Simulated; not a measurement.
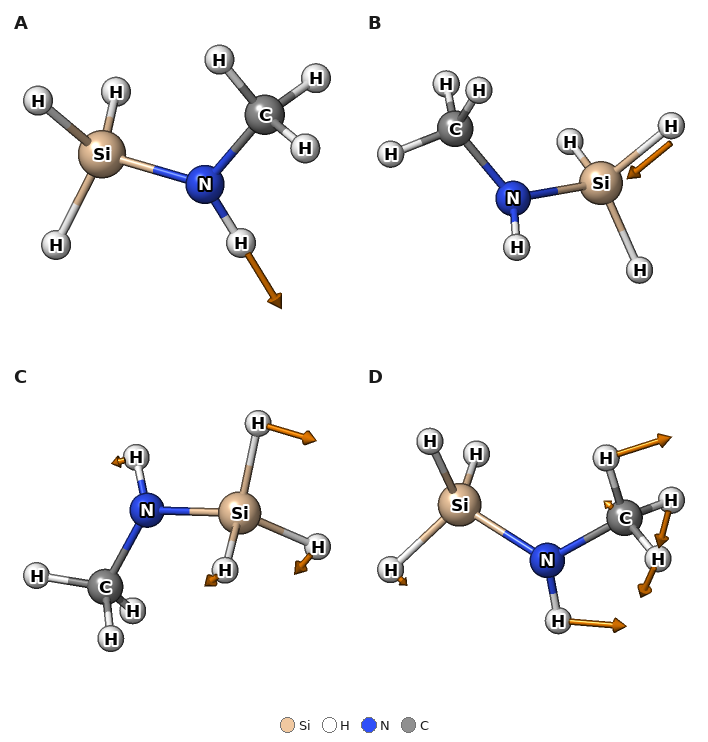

4 normal modes of one molecule or complex, as arrows. Harmonic vibrations computed with RKS PBE0-D4/def2-TZVP at a stationary point of the same level.

### Match the panels to the wavenumbers 686 cm⁻¹, 1105 cm⁻¹, 2165 cm⁻¹, 3629 cm⁻¹.

A: 3629 cm⁻¹, N–H stretching
B: 2165 cm⁻¹, Si–H stretching
C: 686 cm⁻¹, H–Si–N bending
D: 1105 cm⁻¹, angle bending

The PBE0-D4/def2-TZVP vibrational analysis behind this (10 atoms in its input) took 45 s of wall time on 4 threads of Arm Neoverse V2. The host was shared, so the time is rough. The program was a development build.
